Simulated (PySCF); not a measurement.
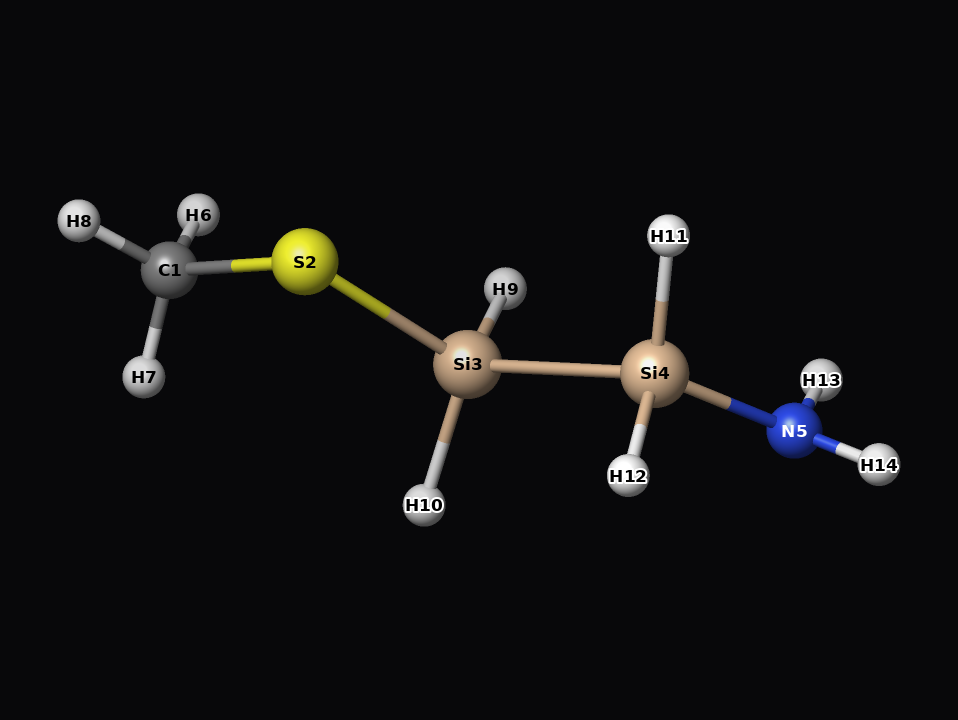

Computed geometry: PBE0-D3(BJ)/def2-SVP optimisation. No frequency run is at hand to confirm it as a minimum. Method: delta-SCF UKS PBE, pcX-2 on the ionised atom, pcseg-1 elsewhere, spin-free X2C (PySCF 2.14.0).

Give the core-electron binding energies (to vacuum; p and d levels without spin–orbit splitting) of C1 1s, S2 1s, S2 2p, Si3 1s, Si3 2p, Si4 1s, Si4 2p, N5 1s.

```tsv
atom	level	binding energy (eV)
C1	1s	290.3
S2	1s	2472.4
S2	2p	168.2
Si3	1s	1842.9
Si3	2p	106.0
Si4	1s	1843.1
Si4	2p	106.2
N5	1s	403.8
```

A run of the PySCF calculation behind this (14 atoms in its input) needed 31 s of wall time on one thread of Arm Neoverse V2, with a peak memory of 0.61 GiB. The host was shared, so the time is rough.
